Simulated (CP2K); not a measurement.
Consider 2-methylfuran at its PBE geometry (Å).

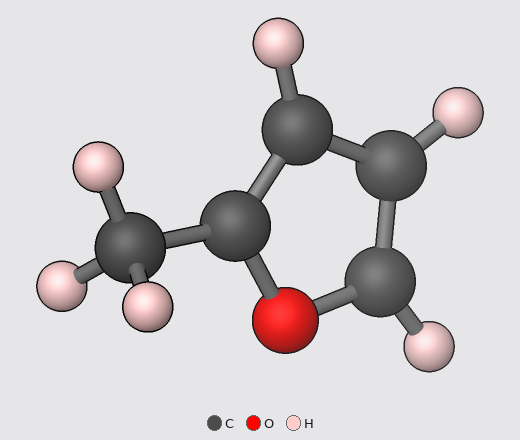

The molecule (carbon dark grey, oxygen red, hydrogen pink).

```xyz
12

C     1.9082    0.1619    0.1589
C     0.4327    0.0372    0.0338
C    -0.4514   -1.0002    0.1636
C    -1.7622   -0.4685   -0.0791
C    -1.5935    0.8588   -0.3427
O    -0.2576    1.1917   -0.2782
H     2.1859    0.8720    0.9518
H     2.3637    0.5189   -0.7768
H     2.3437   -0.8142    0.4027
H    -0.1957   -2.0262    0.4048
H    -2.7053   -1.0035   -0.0590
H    -2.2686    1.6720   -0.5798
```

Method: CP2K XAS_TDP, all-electron GAPW, PBEh(45%), aug-cc-pVDZ, TDA, GW2X-corrected core level, no relativity.

**Question.** Predict the bright core excitations at the C K edge.

Leading lines: C1 290.45 eV, C2 288.47 eV, C3 288.08 eV, C4 288.00 eV and C5 288.57 eV. The leading line of an atom is its first one with 35 % of the strongest within 2.5 eV of its lowest line over the strength cut. Core ionisation energies at this level: C3 291.70, C4 291.85, C5 293.01, C1 292.49 and C2 292.99 eV.

The first six lines of each atom with a strength over 0.0015:

```csv
atom,energy (eV),states,"strength, one atom",above the computed threshold
C1 (bonded to C and 3 H),290.45,2,0.0093,
,291.18,1,0.0218,
,291.56,1,0.0142,
,292.26,1,0.0024,
,292.73,1,0.0028,yes
,292.82,1,0.0026,yes
C2 (bonded to 2 C and O),288.47,1,0.0553,
,291.42,1,0.0024,
,292.08,1,0.0089,
,292.23,1,0.0017,
,292.63,1,0.0217,
,292.98,1,0.0086,
C3 (bonded to 2 C and H),288.08,1,0.0428,
,289.93,1,0.0081,
,290.13,1,0.0089,
,290.76,1,0.0020,
,290.90,1,0.0025,
,291.31,1,0.0028,
C4 (bonded to 2 C and H),288.00,1,0.0459,
,290.10,1,0.0091,
,290.44,1,0.0076,
,291.77,1,0.0031,
,291.92,1,0.0030,yes
,292.20,1,0.0023,yes
"C5 (bonded to C, O and H)",288.57,1,0.0517,
,291.24,1,0.0138,
,291.87,1,0.0075,
,292.24,1,0.0029,
,292.58,1,0.0107,
,292.69,1,0.0040,
```

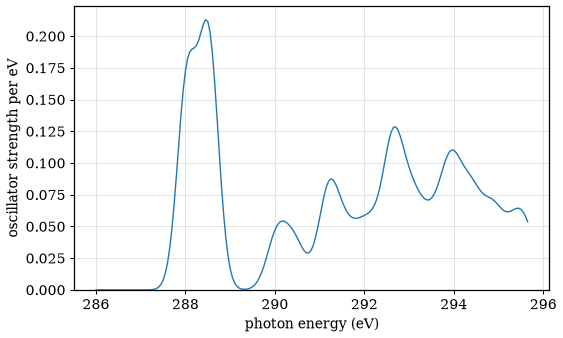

All atoms added, broadened by 0.5 eV.

Lines are vertical, at one geometry, with no vibrational structure. GW2X ionisation energies and lines can be off by 1 to 2 eV either way, and a good line position may hide errors that cancel. These values hold no scalar relativity, about 0.1 eV for C 1s. Rydberg lines, and the discretised continuum above threshold, depend on the basis and the box.

Cost of the run (CP2K, core-level spectrum, PBEh(45%), all-electron, C5H6O, 12 atoms, basis aug-cc-pVDZ): 47 s of wall time on 2 threads of Arm Neoverse V1, shared host.

[Banner, clock and machine lines of the logs are left out without a mark of their own.]

[Logs are printed without paths, hosts, clocks, repeated set-up lines and the standing remarks that a program may print on its own settings, such as how far it seeks lower states.]

[Hosts, paths, dates, database ids (printed as entryN), source tags and the programs' standing remarks are cut or masked in the printed files.]
